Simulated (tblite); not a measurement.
```xyz
8
charge 1, multiplicity 1
C     2.2339    0.4784    0.6822
C     1.1011    0.2467    0.3207
C    -0.1722   -0.0207   -0.0749
C    -1.2535    0.1744   -0.9537
C    -1.3902   -0.6990    0.0849
F    -2.0849   -1.5242    0.7391
H     3.2238    0.6835    0.9954
H    -1.6489    0.6703   -1.8182
```

Describe the molecule in this file.

The species is C5H2F(+). As SMILES it reads `C#Cc1[cH+]c1F`. Independent rings (smallest set): 1 of 3 members, 1 of them aromatic. Among its groups: alkyne, C–F bond. This geometry has Cs symmetry. All atoms lie on one plane. Coordination, clear cases only: 2 C linear.

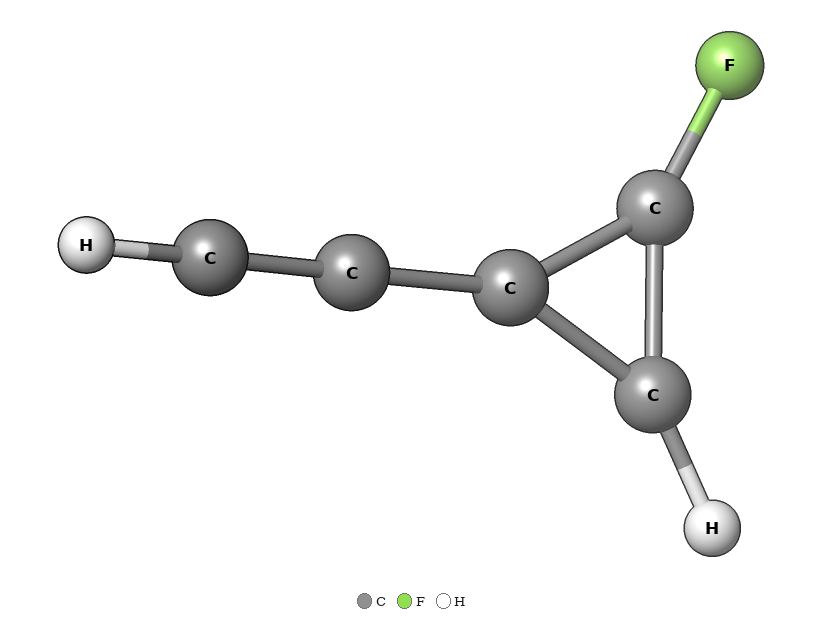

Simulated data, not a measurement (program: tblite).
